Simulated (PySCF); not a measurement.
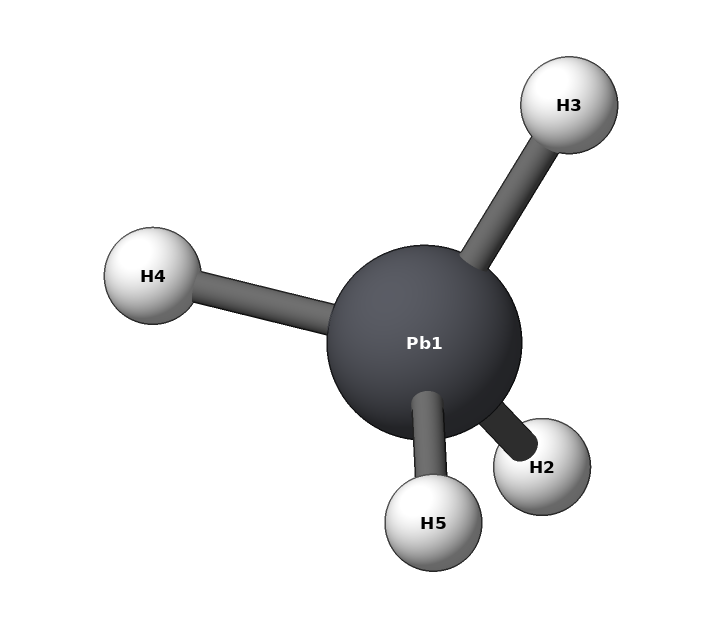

The questions are on atomic polar tensor charges. Computed geometry: PBE0/x2c-TZVP (spin-free X2C) optimisation. Level of theory: RKS-based PBE0, Pb x2c-TZVPall, H x2c-TZVPall; spin-free X2C-1e, Gaussian nucleus; density fitting (PySCF 2.14.0).

List the atomic polar tensor charges.

```csv
atom,value (e)
Pb1,1.11
H2,−0.28
H3,−0.28
H4,−0.28
H5,−0.28
```

Time and hardware: the PySCF run behind this (5 atoms in its input) took 58 s (wall time) on 2 threads of Arm Neoverse N1. The host was shared with other jobs, which can slow a run.
